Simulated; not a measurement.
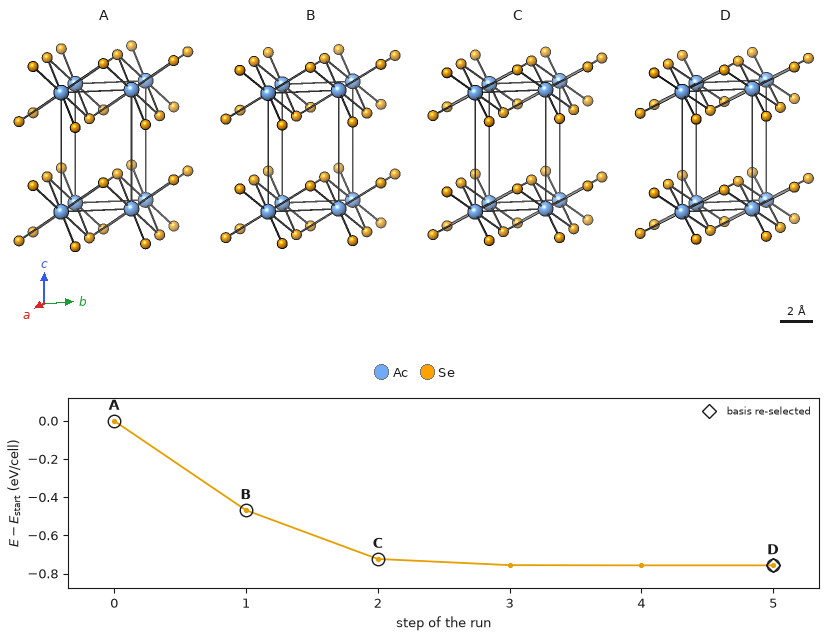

Frames of a relaxation of crystalline AcSe$_{2}$ (built on the CdI2 type) (coarse preliminary run), marked on the history of the run. The picture is a ball-and-stick view of the cell of the calculation, seen slightly off an axis.

All numbers below come from DFT PBE, scalar-relativistic, plane waves, PAW.

Input
```yaml
crystal:
  lattice:
    - [4.7667556115, 0.0, 0.0]
    - [-2.3833778057, 4.1281314532, 0.0]
    - [0.0, 0.0, 7.689766128]
  atoms:
    - { symbol: Ac, position: [0.0, 0.0, 0.0] }
    - { symbol: Se, position: [0.3333333333, 0.6666666667, 0.252] }
    - { symbol: Se, position: [0.6666666667, 0.3333333333, 0.748] }
basis:
  ecutwfc: 600
  ecutrho_ratio: 5
kpoints:
  mp_grid: { grid: [6, 6, 4] }
hamiltonian:
  xc: pbe
scf:
  occupations: { method: gaussian, width: 0.05 }
output:
  forces: true
  stress: true
  eigenvalues: true
relax:
  f_tol: 0.04
  max_steps: 40
  cell: { stress_tol: 0.4, fix: [volume] }
```

Command:
```bash
dft run input.yaml --threads 2 --pin off --max-ram 3072MiB --backend cpu --events-out ev --progress --plain --runs-dir out
```

**Describe the path.**

The largest moves relative to the cell, 0.49 Å, are those of Se2 and Se3. Se3 goes along +c. Ac stays in place. The drawn cell changes at constant volume: a = b 4.767 → 4.748 Å (−0.4 %), c 7.690 → 7.750 Å (+0.8 %). Among the contacts that change: Ac1–Se2 3.366 → 3.106 Å. Among the angles between lasting bonds that change: Ac1–Se2–Ac1 90.2° → 99.7°, Se2–Ac1–Se3 89.8° → 80.3°, Se2–Ac1–Se2 90.2° → 99.7°. The space group stays P-3m1 (No. 164). After 4 accepted moves (5 points after the start) the energy has fallen by 0.757 eV per cell of the calculation. Largest force component: 1.4 eV/Å at the start, 0.0019 eV/Å at the end. The pressure goes from −5.15 to −0.18 GPa. The SCF was repeated once at an unchanged geometry on a basis and grid sized afresh for the cell, which shifted the energy by less than 0.05 meV per cell of the calculation at most. The run took 36 s on 2 threads of Arm Neoverse V2 (shared host), peak memory 0.82 GiB. Energy changes below include the shifts from bases selected anew. From step 0 to 1: Se atoms move most (0.19 Å), energy −0.468 eV per cell of the calculation. From step 1 to 2: Se atoms move most (0.20 Å), energy −0.256 eV per cell of the calculation. From step 2 to 5: Se atoms move most (0.10 Å), energy −33.4 meV per cell of the calculation.

| step | E − E(0), meV/atom | largest force component, eV/Å | pressure, GPa | note |
| --- | --- | --- | --- | --- |
| 0 | 0.00 | 1.4274 | -5.15 |  |
| 1 | -155.94 | 0.9363 | -3.50 |  |
| 2 | -241.11 | 0.3305 | -1.40 |  |
| 3 | -251.85 | 0.0645 | 0.07 |  |
| 4 | -252.24 | 0.0017 | -0.18 |  |
| 5 | -252.24 | 0.0019 | -0.18 | same geometry, new basis |
